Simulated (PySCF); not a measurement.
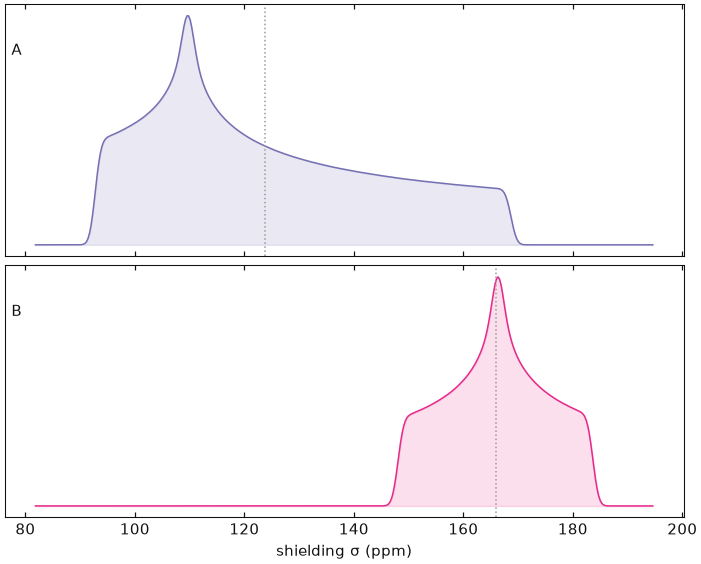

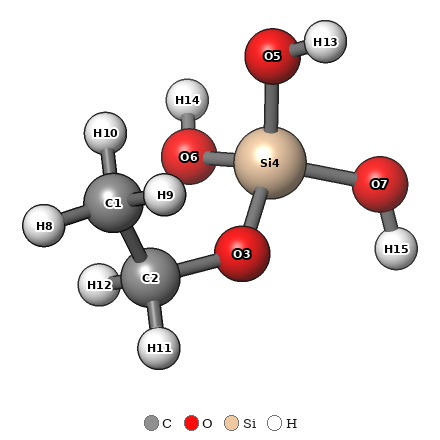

Static powder patterns (¹³C) from GIAO shielding tensors of C₂H₈O₄Si, SMILES CCO[Si](O)(O)O, PBE0/pcSseg-1 with PySCF, at a GFN2-xTB geometry (no frequency check); absolute shielding, one fixed geometry of the isolated molecule without any motion, no dipolar terms. The dotted line is the isotropic value; skew is 3(σiso − σ22)/span.

> The panels belong to C1 and C2. Which is which?

panel A: C2, σ11, σ22, σ33 = 93, 110, 169 ppm, isotropic 124, span 76 ppm, skew 0.55; panel B: C1, σ11, σ22, σ33 = 148, 166, 184 ppm, isotropic 166, span 36 ppm, skew −0.03.

Caveats: the tight-binding geometry is rougher than a DFT one and adds to the error; one conformer of a flexible molecule.

Cost: the PBE0/pcSseg-1 NMR shielding run behind this (15 atoms in its input) took 33 s (wall time) on one thread of Arm Neoverse N1, with a peak memory of 0.74 GiB. The host was shared with other jobs, which can slow a run.
